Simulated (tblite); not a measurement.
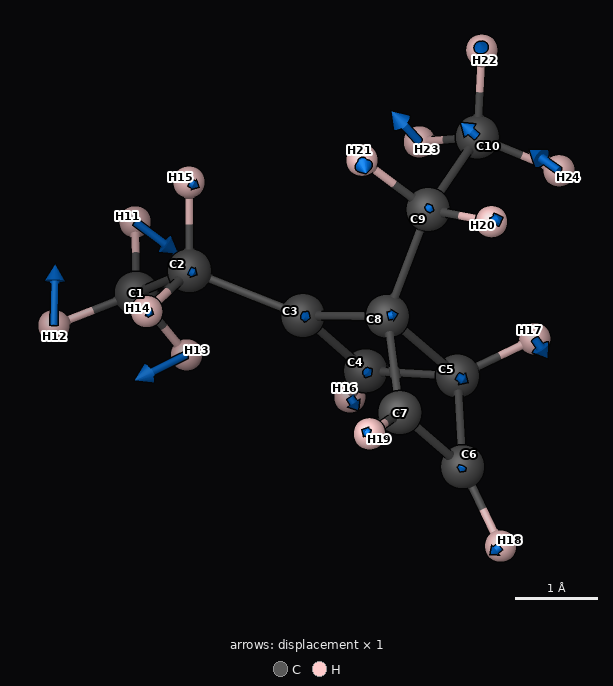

A relaxation of C10H14. The starting structure is drawn; blue arrows show the displacements, at their true length. The two geometries are superimposed by the best rigid fit.

Style: ball-and-stick. Shown at a tilt.

The calculation used GFN2-xTB geometry optimisation, gas phase (tblite 0.8.0). 

### What happened in the run?

After 120 geometry steps the energy has fallen by 0.872 eV. The largest moves after the best rigid fit, 0.80 Å, are those of H12 and H13. Largest moves by element: H 0.80 Å, C 0.30 Å. Near-neighbour distances that change, for instance: C5–C8 1.479 → 1.563 Å, C3–C8 1.459 → 1.525 Å, C4–C5 1.450 → 1.513 Å, C7–C8 1.465 → 1.516 Å. Bond angles that change, for instance: C5–C8–C9 117.6° → 125.1°, C3–C8–C7 119.2° → 112.6°, C8–C5–H17 118.6° → 124.5°. Among other motions, torsion angles change about C1–C2 by about 45°.
